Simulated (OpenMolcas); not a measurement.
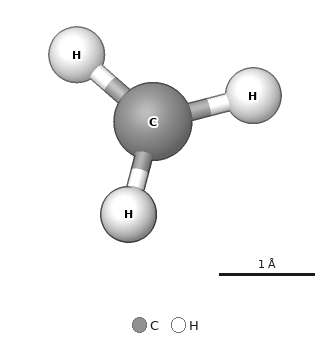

The structure (ball-and-stick view, seen at a tilt). Bond lengths as drawn: C–H 1.10 Å.

# Single-point calculation, with input and output: CH$_{3}$ (charge +1)

- system: CH$_{3}$, charge +1
- method: NEVPT2/3-21G (OpenMolcas 26.06)

The geometry comes from this level: GFN2-xTB.

**The input**
```
* CH3 NEVPT2

&GATEWAY
 BasLib=$CurrDir
 Coord=mol.xyz
 Basis=3-21G
 Group=NoSym

&SEWARD

&RASSCF
 FileOrb=$CurrDir/step2.RasOrb
 Spin=1
 Nactel=6 0 0
 Inactive=1
 Ras2=7
 OrbListing=Nothing

&CASPT2
 PC-NEVPT2
 Frozen=1
```

**File mol.xyz**
```
4

C      0.000420    -0.000440    -0.000010
H      0.271950     0.604130     0.882170
H     -1.001660     0.102540    -0.449280
H      0.729290    -0.706230    -0.432890
```

Machine: 1 thread of Arm Neoverse V1, 24 GiB of memory available, shared host.

Command:
```bash
export MOLCAS_MEM=1860
pymolcas step6.input > step6.log
```

**Log**
```
--- Start Module: gateway ---

                                              &GATEWAY

                       available to each process: 1.9 GB of memory, 1 thread

 Basis Set     1 Label: C.3-21G
 Basis set is read from library:.
 basistype.tbl is not found

 Basis Set     2 Label: H.3-21G
 Basis set is read from library:.
 basistype.tbl is not found

++    Symmetry information:
      ---------------------

                    Character Table for C1

                             E
                    a        1  x, y, xy, Rz, z, xz, Ry, yz, Rx, I
--

++    Basis set information:
      ----------------------

      Basis set label: C.3-21G.........

      Electronic valence basis set:
      ------------------
      Associated Effective Charge   6.000000 au
      Associated Actual Charge      6.000000 au
      Nuclear Model: Point charge

      Shell  nPrim  nBasis  Cartesian Spherical Contaminant
         s       6       3        X
         p       3       2        X

      Basis set label: H.3-21G.........

      Electronic valence basis set:
      ------------------
      Associated Effective Charge   1.000000 au
      Associated Actual Charge      1.000000 au
      Nuclear Model: Point charge

      Shell  nPrim  nBasis  Cartesian Spherical Contaminant
         s       3       2        X
--

++    Molecular structure info:
      -------------------------

                    ************************************************
                    **** Cartesian Coordinates / bohr, angstrom ****
                    ************************************************

     Center  Label                x              y              z                     x              y              z
        1      C1               0.000794      -0.000831      -0.000019              0.000420      -0.000440      -0.000010
        2      H2               0.513911       1.141640       1.667060              0.271950       0.604130       0.882170
        3      H3              -1.892863       0.193773      -0.849016             -1.001660       0.102540      -0.449280
        4      H4               1.378158      -1.334581      -0.818044              0.729290      -0.706230      -0.432890

                    ***************************************
                    *    InterNuclear Distances / bohr    *
                    ***************************************

               1 C1            2 H2            3 H3            4 H4
    1 C1       0.000000
    2 H2       2.085110        0.000000
    3 H3       2.084371        3.608553        0.000000
    4 H4       2.084511        3.613078        3.610596        0.000000

                    *******************************************
                    *    InterNuclear Distances / angstrom    *
                    *******************************************

               1 C1            2 H2            3 H3            4 H4
    1 C1       0.000000
    2 H2       1.103392        0.000000
    3 H3       1.103002        1.909564        0.000000
    4 H4       1.103076        1.911959        1.910645        0.000000

                    **************************************
                    *    Valence Bond Angles / degree    *
                    **************************************
                          Atom centers                 Phi
                      2 H2       1 C1       3 H3       119.87
                      2 H2       1 C1       4 H4       120.11
                      3 H3       1 C1       4 H4       120.01
--

            Nuclear Potential Energy              9.46533977 au

--- Stop Module: gateway /rc=_RC_ALL_IS_WELL_ ---

--- Start Module: seward ---

                                              &SEWARD

                       available to each process: 1.9 GB of memory, 1 thread

               SEWARD will generate:
                  Multipole Moment integrals up to order  2
                  Kinetic Energy integrals
                  Nuclear Attraction integrals (point charge)
                  One-Electron Hamiltonian integrals
                  Velocity integrals
                  Orbital angular momentum around (  0.0006  -0.0006  -0.0000 )
                  Velocity quadrupole around (  0.0006  -0.0006  -0.0000 )
                  Two-Electron Repulsion integrals

                   Integrals are discarded if absolute value <: 1.00E-14
                   Integral cutoff threshold is set to       <: 1.00E-16

            Nuclear Potential Energy              9.46533977 au

      Basis set specifications :
      Symmetry species         a
      Basis functions           15

--- Stop Module: seward /rc=_RC_ALL_IS_WELL_ ---

--- Start Module: rasscf ---

                                              &RASSCF

                       available to each process: 1.9 GB of memory, 1 thread

      Header of the ONEINT file:
      --------------------------

      OrdInt status: non-squared

      Cartesian coordinates in angstrom:
      -----------------------------------------------------
      No.  Label        X            Y            Z
      -----------------------------------------------------
       1   C1         0.00042000  -0.00044000  -0.00001000
       2   H2         0.27195000   0.60413000   0.88217000
       3   H3        -1.00166000   0.10254000  -0.44928000
       4   H4         0.72929000  -0.70623000  -0.43289000
      -----------------------------------------------------
      Nuclear repulsion energy =    9.46533977

++    Wave function specifications:
      -----------------------------

      Number of closed shell electrons           2
      Number of electrons in active shells       6
      Max number of holes in RAS1 space          0
      Max nr of electrons in RAS3 space          0
      Number of inactive orbitals                1
      Number of active orbitals                  7
      Number of secondary orbitals               7
      Spin quantum number                      0.0
      State symmetry                             1
--

++    Orbital specifications:
      -----------------------

      Symmetry species                           1
                                                 a
      Frozen orbitals                            0
      Inactive orbitals                          1
      Active orbitals                            7
      RAS1 orbitals                              0
      RAS2 orbitals                              7
      RAS3 orbitals                              0
      Secondary orbitals                         7
      Deleted orbitals                           0
      Number of basis functions                 15
--

++    CI expansion specifications:
      ----------------------------

      Number of CSFs                           490
      Number of spin combinations              630
      Number of determinants                  1225
      Number of root(s) required                 1
      Root chosen for geometry opt.              1
      CI root used                               1

      highest root included in the CI            1
      max. size of the explicit Hamiltonian    200
--

++    Optimization specifications:
      ----------------------------

      RASSCF algorithm: Conventional
      Maximum number of macro iterations       200
      Maximum number of SX iterations          100
      Threshold for RASSCF energy            1.000E-08
      Threshold for max MO rotation          1.000E-01
      Threshold for max BLB element          1.000E-04
      Level shift parameter                  5.000E-01
      Make Quasi-Newton update
--

      The MO-coefficients are taken from the file:
      step2.RasOrb
      Title: RASSCF average (pseudo-natural) orbitals

      Total molecular charge    1.00

      ************************************************************************************************************************
      *                                            Wave function control section                                             *
      ************************************************************************************************************************

                                         RASSCF iterations: Energy and convergence statistics
                                         ----------------------------------------------------

          iter iter root      energy       change     param      element    value   shift minimum  type update hh:mm:ss
 Nr of preliminary CI iterations:   3
        1   1    3    1   -39.07444245    0.00E+00   2.14E-04    4  13 1  3.19E-05   0.00   0.00    SX    NO    0:00:00
        2   1    3    1   -39.07444246   -1.36E-08*  7.80E-05    6  15 1  4.84E-06   0.00   0.00    SX    NO    0:00:00
        3   1    3    1   -39.07444246   -1.93E-09  -3.08E-05    3  14 1  1.99E-06   0.00   0.00    SX    NO    0:00:00
        4   4    3    1   -39.07444333   -8.66E-07*  1.61E-04    4  13 1 -2.72E-05   0.00   0.00    SX    NO    0:00:00
        5   2    3    1   -39.07444334   -8.39E-09   1.34E-04    1  15 1 -8.92E-06   0.00   1.66    QN   YES    0:00:00
      Convergence after  5 iterations
        6   1    3    1   -39.07444334   -1.81E-09   1.34E-04    1  15 1  5.20E-06   0.00   1.66    QN   YES    0:00:00

      ************************************************************************************************************************
                                                      Wave function printout:
                       occupation of active orbitals, and spin coupling of open shells (u,d: Spin up or down)
      ************************************************************************************************************************

      Note: transformation to natural orbitals
      has been made, which may change the order of the CSFs.

      printout of CI-coefficients larger than  0.05 for root  1
      energy=     -39.074443
      conf/sym  1111111     Coeff  Weight
             1  2220000  -0.98302 0.96633
            19  2200020   0.06533 0.00427
            32  2ud00ud  -0.05170 0.00267
            38  u2d0ud0  -0.06472 0.00419
            53  2020002   0.06524 0.00426
            61  ud20u0d   0.06478 0.00420
            64  0222000   0.07230 0.00523

      Natural orbitals and occupation numbers for root  1
      sym 1:   1.975693   1.978037   1.978011   0.011799   0.017875   0.019311   0.019274

      ************************************************************************************************************************
      *                                                    Final results                                                     *
      ************************************************************************************************************************

++    Final optimization conditions:
      ------------------------------

      Average CI energy                             -39.07444334
      RASSCF energy for state  1                    -39.07444334
      Super-CI energy                                -0.00000000
      RASSCF energy change                            0.00000000
      Max change in MO coefficients              -4.505E-04
      Max non-diagonal density matrix element     1.340E-04
      Maximum BLB matrix element                  5.201E-06
      (orbital pair   1,  15 in symmetry   1)
      Norm of electronic gradient            8.563E-06
--

      Final state energy(ies):
      ------------------------

::    RASSCF root number  1 Total energy:    -39.07444334
      Von Neumann Entropy (Root   1) =  0.28265

      Mulliken population analysis for root number:  1
      -----------------------------------------------

++    Molecular charges:
      ------------------

      Mulliken charges per centre
      ---------------------------

                C1      H2      H3      H4
      Total    6.1095  0.6302  0.6303  0.6301

      N-E     -0.1095  0.3698  0.3697  0.3699

      Total electronic charge=    8.000000

      Total            charge=    1.000000
--

      Expectation values of various properties for root number:  1
      -----------------------------------------------------------

++    Molecular properties:
      ---------------------

      Charge (e):
                      =    1.0000
      Dipole Moment (debye):
      Origin of the operator (angstrom)=    0.0003   -0.0003   -0.0000
                   X= -7.5870E-04               Y=  8.3894E-04               Z=  1.9044E-04           Total=  1.1470E-03
      Center of Charge (angstrom)
                     X=    0.00014934               Y=   -0.00014727               Z=    0.00003166
      Quadrupole Moment (debye*angstrom):
      Origin of the operator (angstrom)=    0.0003   -0.0003   -0.0000
                  XX= -4.4581E+00              XY= -2.4997E-01              XZ=  2.0179E-01              YY= -4.8565E+00
                  YZ=  4.3547E-01              ZZ= -4.6980E+00
      In traceless form (debye*angstrom)
                  XX=  3.1916E-01              XY= -3.7495E-01              XZ=  3.0268E-01              YY= -2.7847E-01
                  YZ=  6.5321E-01              ZZ= -4.0683E-02
--

      Average orbitals are written to the RASORB file
      Natural orbitals for root   1 are written to the RASORB.1 file
      Spin density orbitals for root   1 are written to the SPDORB.1 file

--- Stop Module: rasscf /rc=_RC_ALL_IS_WELL_ ---

--- Start Module: caspt2 ---

                                              &CASPT2

                       available to each process: 1.9 GB of memory, 1 thread

 ###############################################################################
 ###    WARNING: User changed nr of frozen orbitals.                         ###
 ###############################################################################

++    Wave function specifications:
      -----------------------------

      Number of closed shell electrons           0
      Number of electrons in active shells       6
      Max number of holes in RAS1 space          0
      Max number of electrons in RAS3 space      0
      Number of inactive orbitals                0
      Number of active orbitals                  7
      Number of secondary orbitals               7
      Spin quantum number                      0.0
      State symmetry                             1
      Number of CSFs                           490
      Number of CASSCF root(s) available         1
      NEVPT2 state passed to geometry opt.       1
      A file JOBMIX will be created
      This is a CASSCF or RASSCF reference function
--

++    Orbital specifications:
      -----------------------

      Symmetry species                           1
                                                 a
      Frozen orbitals                            1
      Inactive orbitals                          0
      Active orbitals                            7
      Secondary orbitals                         7
      Deleted orbitals                           0
      Number of basis functions                 15
--

++    NEVPT2 specifications:
      ----------------------

      Type of calculation                        SS-NEVPT2
      Internal contraction for energies          partially and strongly contracted
                                                 (PC-NEVPT2 and SC-NEVPT2)
      Denominator threshold for SC-NEVPT2        1.00E-09
      Fock operator                              state-specific
      0th-order Hamiltonian                      DYALL
      IPEA shift                                 0.00
      Real shift                                 0.00
      Imaginary shift                            0.00
      The input orbitals will be transformed to quasi-canonical
--

--------------------------------------------------------------------------------
 Estimated memory requirements:
  POLY3 :                   294488
  RHS:                      314190
  SIGMA :                   259604
  PRPCTL:                        0
 Available workspace:    232483352

++ NEVPT2 computation for group   1

********************************************************************************
 Multi-State initialization phase begins for group   1
--------------------------------------------------------------------------------
********************************************************************************
 Compute H0 matrices for state    1
--------------------------------------------------------------------------------
--------------------------------------------------------------------------------
 H0 matrices have been computed.

********************************************************************************
  NEVPT2 EQUATION SOLUTION
--------------------------------------------------------------------------------

  Total nr of NEVPT2 parameters:
   Before reduction:        3626
   After  reduction:        3528

 Variance of |WF0>:       0.0522057730
-----------------------------------------------------------------------------------------------------------------------------

  FINAL PC-NEVPT2 RESULT:

      Reference energy:         -39.0744433382
      E2 (Non-variational):      -0.0156817384
      E2 (Variational):          -0.0156817384
      Total energy:             -39.0901250766
      Residual norm:              0.0000000000
      Reference weight:           0.99493

      Contributions to the PC-NEVPT2 correlation energy
      Active & Virtual Only:         -0.0156817384
      One Inactive Excited:           0.0000000000
      Two Inactive Excited:           0.0000000000

  FINAL SC-NEVPT2 RESULT:

      Reference energy:         -39.0744433382
      E2 (Non-variational):      -0.0154271931
      E2 (Variational):          -0.0154271931
      Total energy:             -39.0898705314
      Residual norm:              0.0000000000
      Reference weight:           0.99524

      Contributions to the SC-NEVPT2 correlation energy
      Active & Virtual only:         -0.0154271931
      One Inactive Excited:           0.0000000000
      Two Inactive Excited:           0.0000000000

++ Denominators, etc.
--------------------------------------------------------------------------------------------------------------
 Report on small energy denominators, large coefficients, and large energy contributions.
CASE  SYMM ACTIVE-MIX  NON-ACTIVE INDICES          DENOMINATOR     RHS VALUE       COEFFICIENT     CONTRIBUTION
ATVX     1  Mu1.0003  Se1.009                      -0.14877959     -0.00005878     -0.00039506      0.00000002
ATVX     1  Mu1.0003  Se1.010                      -0.14859160      0.00011681      0.00078611      0.00000009
ATVX     1  Mu1.0003  Se1.011                      -0.04327606     -0.00000047     -0.00001093      0.00000000
ATVX     1  Mu1.0003  Se1.012                      -0.01924828     -0.00013559     -0.00704401      0.00000096
ATVX     1  Mu1.0003  Se1.013                       0.11960008      0.00004462     -0.00037311     -0.00000002
ATVX     1  Mu1.0003  Se1.014                       0.11991049     -0.00012866      0.00107301     -0.00000014
--

   (Skipping property calculation,
    use PROP keyword to activate)
--

  Total PC-NEVPT2 energies:
::    PC-NEVPT2 Root  1     Total energy:    -39.09012508

  A NEW JOBIPH FILE NAMED 'JOBMIX' IS PREPARED.
********************************************************************************
--- Stop Module: caspt2 /rc=_RC_ALL_IS_WELL_ ---

.##################.
.# Happy landing! #.
.##################.

    Timing: Wall=1.98 User=1.55 System=0.39
```

**Key numbers**

- outcome: converged
- total energy: −39.090125 hartree
- basis functions: 15
- wall time: 2.2 s
- peak memory: 0.37 GiB
